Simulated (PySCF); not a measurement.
# Run report: C₃H₃F₃, frequency calculation

System: C₃H₃F₃ (3,3,3-trifluoropropene).
Method: PBE0/pcSseg-1 displacements along normal modes, gas phase (PySCF 2.14.0).

The input sets isotopic masses.

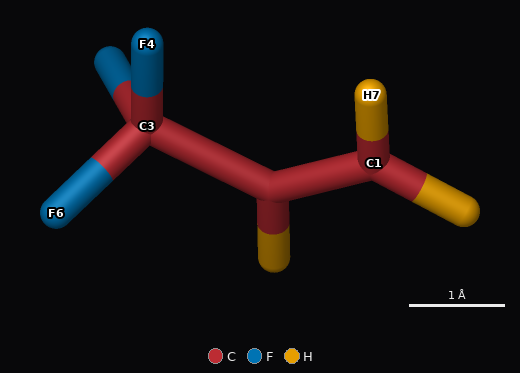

*The structure as given in the input (stick view, seen at a tilt; atoms are numbered from 1 in the order of the input).*

Bond lengths as drawn: C–C 1.32 to 1.49 Å, C–F 1.34 Å and C–H 1.09 Å.

The input
```
{"job": {"xc": "PBE0", "basis": "pcSseg-1", "grid": 2, "temperatures": [250, 300], "kind": "vib", "mass_numbers": [12, 12, 12, 19, 19, 19, 1, 1, 1]}, "charge": 0, "multiplicity": 1}
C      1.411590    -0.106628     0.000567
C      0.183803    -0.409165    -0.389634
C     -1.036794     0.258075     0.147472
F     -0.758656     1.181758     1.075037
F     -1.724654     0.867145    -0.832466
F     -1.869236    -0.635568     0.706384
H      1.594854     0.660144     0.750065
H      2.273025    -0.619039    -0.420048
H     -0.019687    -1.172747    -1.138096
```

The first line tells a small driver script what to run in PySCF; the rest is the geometry in Å.

Machine: 1 CPU thread, shared host.

Launch command:
```bash
OMP_NUM_THREADS=1 python <driver script> task.json out
```

The program's output
```
mode    cm-1    km/mol   phi_rrr   E(+)/cm-1  E(-)/cm-1
  1     92.79     0.02      -2.3      21.52      26.66
  2    268.99     0.12      74.6      50.88      46.85
  3    320.27     1.05       0.7      58.31      60.05
  4    434.19     6.58      17.1      78.93      77.43
  5    518.73     0.02       1.9      93.92      93.16
  6    552.57     9.78      -3.8      99.50      99.45
  7    640.24     8.03      10.1     115.50     115.32
  8    730.01     3.41       0.4     132.28     131.72
  9    828.45     0.43     -99.0     145.43     153.03
 10    998.73    45.29      -0.4     182.59     181.05
 11   1021.32    27.09      -0.6     185.60     185.01
 12   1032.21    42.26      26.6     187.15     185.53
 13   1194.51   346.25      -9.5     215.12     215.69
 14   1207.34   248.11      79.8     220.03     214.74
 15   1309.12   150.97     -81.6     233.17     238.62
 16   1329.83    83.34      86.1     242.37     236.65
 17   1447.81    82.92     -87.1     257.98     263.76
 18   1748.80    10.48     358.8     328.24     302.27
 19   3172.26     0.58   -1262.9     527.96     618.93
 20   3206.84     0.27    1854.8     649.03     515.82
 21   3266.97     0.18     153.0     596.19     585.57
```

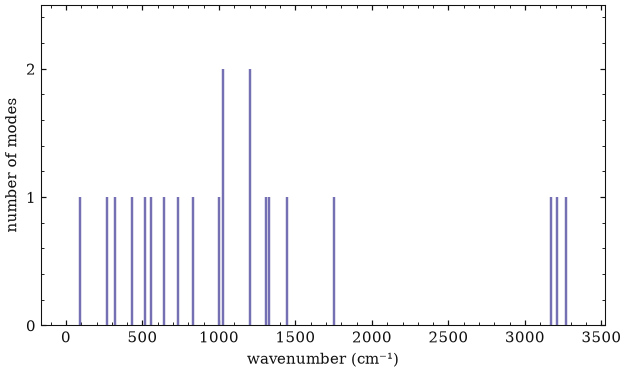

*Harmonic vibrational wavenumbers from the force constants; neighbouring modes closer than 14 cm⁻¹ are counted in one stick.*

21 modes from 93 to 3267 cm⁻¹, none imaginary.

Results in brief

| quantity | value |
| --- | --- |
| outcome | converged |
| wavenumbers, lowest and highest | 93 and 3267 cm⁻¹ |
| wall time | 7.2 min |
| peak memory | 0.55 GiB |

Hardware used: one thread of Intel Xeon 6975P-C. The machine was shared with other jobs.
